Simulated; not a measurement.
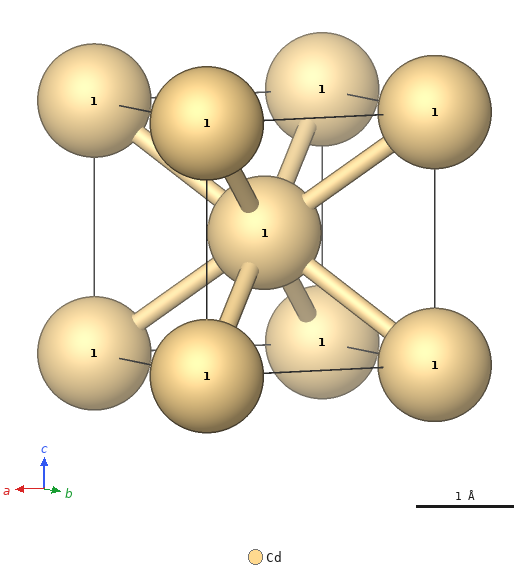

Fig. 1: The structure as given in the input (ball-and-stick view of the cell 2 times as large as that of the calculation, set on its symmetry axes, seen at an oblique angle; atoms are numbered from 1 in the order of the input). An atom can appear more than once, as a periodic image. Near neighbours in the periodic cell (some may lie outside the picture): Cd has 8 Cd at 2.28 Å.

**Single-point calculation of Cd**

Cd (Im-3m, 1 atom in the cell), set up with DFT, LDA, plane waves, PAW.

## Input file
```yaml
crystal:
  lattice:
    - [-1.3172926284, 1.3172926284, 1.3172926284]
    - [1.3172926284, -1.3172926284, 1.3172926284]
    - [1.3172926284, 1.3172926284, -1.3172926284]
  atoms:
    - { symbol: Cd, position: [0.0, 0.0, 0.0] }
kpoints:
  mp_grid: { grid: [15, 15, 15] }
  band_path:
    path:
      - [0.0, 0.0, 0.0]
      - [0.5, -0.5, 0.5]
      - [0.0, 0.0, 0.5]
      - [0.0, 0.0, 0.0]
      - [0.25, 0.25, 0.25]
      - [0.5, -0.5, 0.5]
      - [0.25, 0.25, 0.25]
      - [0.0, 0.0, 0.5]
    npoints: 8
  KSPACING: 60
scf:
  occupations: { method: fermi_dirac, width: 0.1 }
  max_iter: 100
hamiltonian:
  xc: lda
  pseudopotentials: { kind: paw }
output:
  forces: true
  stress: true
  eigenvalues: true
  populations: true
```

Machine: 1 thread of Arm Neoverse V1, 112 GiB of memory available, shared host.

Launched with:
```bash
dft run input.yaml --threads 1 --pin off --max-ram 2048MiB --backend cpu --events-out ev --progress --plain --runs-dir out
```

## The program's output
```
Error: YAML parse error: error: line 21 column 3: unknown field `KSPACING`, expected one of mp_grid, list, band_path, initial_grid, further_shifts
  --> <input>:21:3
   |
19 |       - [0.0, 0.0, 0.5]
20 |     npoints: 8
21 |   KSPACING: 60
   |   ^ unknown field `KSPACING`, expected one of mp_grid, list, band_path, initial_grid, further_shifts
22 | scf:
23 |   occupations: { method: fermi_dirac, width: 0.1 }
   |
```

## What the run reported

```json
{"quantity": "outcome", "value": "refused by the program"}
{"quantity": "space group (tolerance 0.01 Å)", "value": "Im-3m (229)"}
```

## Diagnosis

A setting was made wrong on purpose: a keyword of another program (`kpoints.KSPACING`). The program refused the input: “YAML parse error: error: line 21 column 3: unknown field `KSPACING`, expected one of mp_grid, list, band_path, initial_grid, further_shifts --> <input>:21:3 | 19 | - [0.0, 0.0, 0.5] 20 | npoints: 8 21 | KSPACING: 60 | ^ unknown field `KSPACING`, expected one of mp_grid, list, band_path, initial_grid, further_shifts 22 …”

Cost: the run behind this lasted 0.03 s of wall time on one thread of Arm Neoverse V1. The machine was shared, so the time is rough. The program was a development build.
